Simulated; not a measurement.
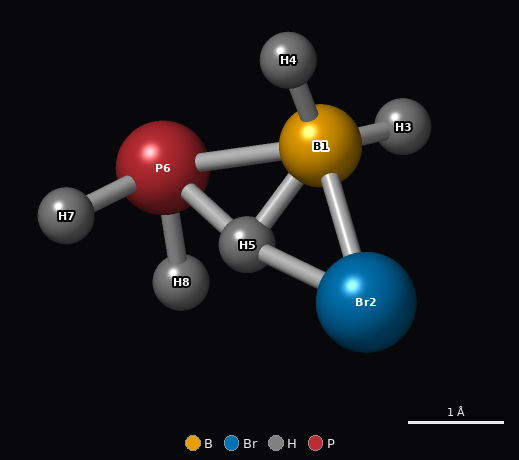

Starting structure of BPH5Br (started from a transition state, displaced along its imaginary mode). The picture is a ball-and-stick view, seen from a free direction.

All numbers below come from an electronic-structure code, RKS PBE0-D4/def2-TZVP.

Input
```yaml
crystal:
  periodic: [false, false, false]
  atoms:
    - {symbol: B, position_ang: [-0.541480, -0.193932, -0.708030]}
    - {symbol: Br, position_ang: [1.149661, -0.897445, -1.608776]}
    - {symbol: H, position_ang: [-1.303893, -1.116038, -0.499525]}
    - {symbol: H, position_ang: [-0.939154, 0.787734, -1.300745]}
    - {symbol: H, position_ang: [0.564325, -0.117650, -0.022694]}
    - {symbol: P, position_ang: [-0.243029, 0.541234, 1.175335]}
    - {symbol: H, position_ang: [0.839766, 1.453089, 1.080275]}
    - {symbol: H, position_ang: [0.473803, -0.456995, 1.884162]}
basis:
  gaussian: {orbitals: def2-TZVP}
hamiltonian: {xc: pbe0, dispersion: d4}
relax: {f_tol: 0.005, max_steps: 200}
```

**Predict the outcome.**

The largest move after the best rigid fit is that of H5, 1.55 Å. Largest moves by element: H 1.55 Å, Br 0.81 Å, P 0.77 Å, B 0.17 Å. Near-neighbour distances that change, for instance: B1–H5 1.303 → 2.831 Å, Br2–H5 1.862 → 3.369 Å, Br2–P6 3.429 → 3.040 Å, H5–P6 1.588 → 1.404 Å. Bonds break: Br2–H5 (1.86 → 3.37 Å). Among the angles between lasting bonds that change: B1–P6–H5 39.6° → 115.2°, H5–P6–H8 80.1° → 101.6°, H5–P6–H7 80.1° → 101.5°. The energy falls by 34.9 kcal/mol in 36 accepted moves (37 points after the start). The largest force component goes from 1.4 to 0.0048 eV/Å. The line search rejected the trial step at point 12 of the run, counted from 0. The forces were under the threshold at step 27 (counted from 0), but the run went on from there. The run took roughly 4 core-minutes on a shared host.

The structure at the end:

```xyz
8

B    -0.6443   -0.2653   -0.8220
Br    0.6910   -1.5634   -1.6189
H    -1.6275   -0.8132   -0.4031
H    -0.8264    0.6957   -1.5189
H     1.5796    0.9547    0.4356
P     0.3452    0.3484    0.7195
H    -0.2427    1.2982    1.5823
H     0.7250   -0.6551    1.6256
```

After the run, drawn alike:

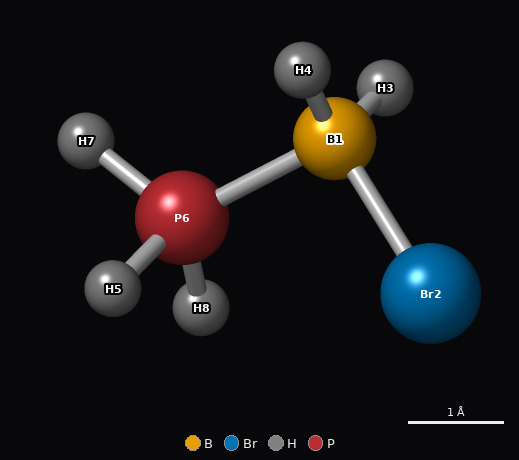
